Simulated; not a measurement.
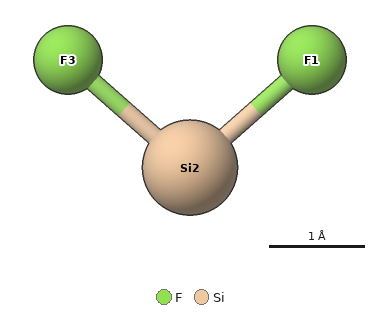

**Figure 1.** The input geometry (ball-and-stick view, seen on its broad side; atoms are numbered from 1 in the order of the input). Bond lengths as drawn: F–Si 1.71 Å.

**SiF2 (charge −1): single-point calculation**

- system: SiF2, charge −1, multiplicity 2
- method: MP2/def2-TZVPP, UHF

The geometry was optimised with r2SCAN/def2-SVP.

**Input**
```yaml
crystal:
  periodic: [false, false, false]
  atoms:
    - {symbol: F, position_ang: [0.192725, 1.300511, 0.249803]}
    - {symbol: Si, position_ang: [-0.658728, -0.051381, -0.365518]}
    - {symbol: F, position_ang: [0.466003, -1.249130, 0.115715]}
basis:
  gaussian: {orbitals: def2-TZVPP}
total_charge: -1
magnetization: {spin_polarized: true, initial_magnetization: 1}
correlation: {method: mp2, frozen_orbitals: {F: 1, Si: 5}}
```

Run on 1 thread of Arm Neoverse V2, 24 GiB of memory available, shared host.

Run as:
```bash
dft run job.yaml --threads 1 --pin off --max-ram 3480MiB --events-out events.jsonl --progress --plain --runs-dir runs
```

**The program's output**
```
Functional definition: HF
  name "HF"
  exchange = exact_x
  correlation = 0
665 factors; integrals over basis functions are off by at most 7.7e-4 eV
mean field evaluation 1: about -13278.1535 eV, gradient 1.2e1 eV
mean field evaluation 2: about -13278.1696 eV, gradient 1.2e1 eV
mean field evaluation 4: about -13279.0306 eV, gradient 1.9e0 eV
mean field evaluation 8: about -13279.0893 eV, gradient 1.7e-1 eV
mean field -13279.08996189 eV, -487.9975552090 hartree, gradient 3.1e-6 eV, S^2 0.791290; 0 other end points of the search recorded, 0 dependent functions left out
7 core orbitals not correlated: weight in the atoms' cores, before any rotation towards them, 1.000 or more for the frozen orbitals, at most 0.000 for the correlated occupied ones
reference -13279.08996189 eV, -487.9975552090 hartree; 10, 9 occupied and 87, 88 virtual orbitals, 665 factors
second order -16.41989059 eV of doubles, -0.00000000 eV of singles
Total energy: -13295.50985248 eV, -488.6009750583 hartree
```

**Summary**

```csv
quantity,value
outcome,converged
total energy,−488.600975 hartree
SCF energy,−487.997555 hartree
MP2 energy,−488.600975 hartree
correlation energy,−0.603420 hartree
basis functions,104
⟨S²⟩,0.791
SCF solution under orbital rotations,stable
wall time,1.4 s
peak memory,0.15 GiB
```
